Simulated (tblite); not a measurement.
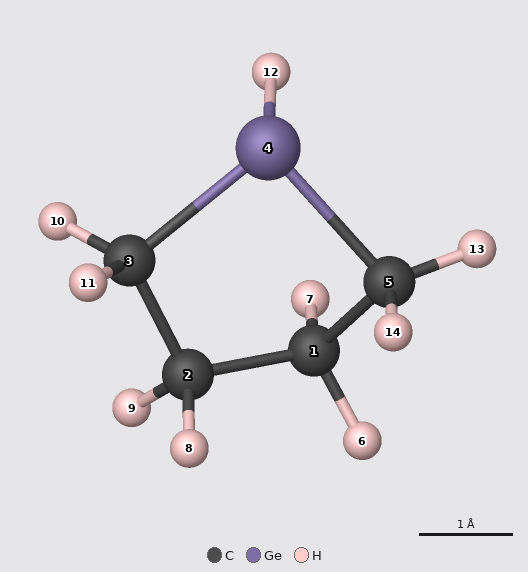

C4H9Ge (multiplicity 2), before the relaxation. Style: ball-and-stick. Shown face on.

Theory: tblite, GFN2-xTB geometry optimisation, gas phase.

```xyz
14

C    -0.2726   -0.9787   -0.3212
C    -1.0742    0.1440    0.2395
C    -0.3326    1.4326    0.1900
Ge    1.5211    0.8844   -0.0712
C     1.0957   -1.0036    0.3302
H    -0.7637   -1.9537   -0.0599
H    -0.1928   -0.9056   -1.4275
H    -1.4152   -0.0832    1.2666
H    -1.9729    0.2443   -0.3963
H    -0.6809    2.1166   -0.6168
H    -0.4415    1.9310    1.1835
H     1.7245    0.9440   -1.6076
H     1.7830   -1.6963   -0.1432
H     1.0213   -1.0762    1.4117
```

Predict the outcome.

H11 moves most after the best rigid fit: 0.56 Å. By element the largest moves are H 0.56 Å, Ge 0.27 Å, C 0.12 Å. Among the contacts that change: C3–Ge4 1.951 → 2.042 Å, Ge4–C5 1.977 → 2.033 Å, C1–C2 1.489 → 1.531 Å, Ge4–H12 1.551 → 1.588 Å. Bond angles that change, for instance: H13–C5–H14 115.8° → 108.5°, C1–C5–Ge4 95.2° → 101.4°, Ge4–C5–H14 106.3° → 111.6°. The energy falls by 0.371 eV in 62 geometry steps. The run took 0.28 s on 1 thread of Arm Neoverse V1 (shared host).

History of the run:

```csv
step,"E − E(0), eV"
0,0.0000
1,-0.1712
2,-0.2271
3,-0.2750
4,-0.2866
5,-0.2909
6,-0.2947
7,-0.2978
8,-0.2999
9,-0.3011
10,-0.3019
13,-0.3050
15,-0.3093
18,-0.3206
21,-0.3321
24,-0.3442
26,-0.3496
29,-0.3565
32,-0.3617
35,-0.3661
37,-0.3676
40,-0.3689
43,-0.3697
46,-0.3699
48,-0.3702
51,-0.3705
54,-0.3709
57,-0.3712
59,-0.3713
62,-0.3713
```

Final geometry:

```xyz
14

C    -0.3362   -1.0007   -0.3014
C    -1.1116    0.1447    0.3556
C    -0.3971    1.4585    0.0903
Ge    1.5754    0.9394    0.1899
C     1.0776   -1.0305    0.2499
H    -0.8462   -1.9515   -0.1213
H    -0.3066   -0.8311   -1.3808
H    -1.1625   -0.0373    1.4320
H    -2.1353    0.1749   -0.0277
H    -0.5897    1.8173   -0.9204
H    -0.6982    2.2319    0.7928
H     2.0944    1.1359   -1.2977
H     1.7491   -1.6373   -0.3531
H     1.0863   -1.4147    1.2696
```

The end point in the same view:

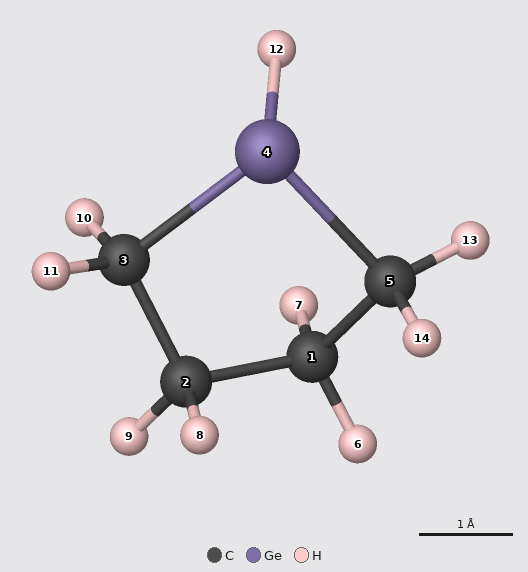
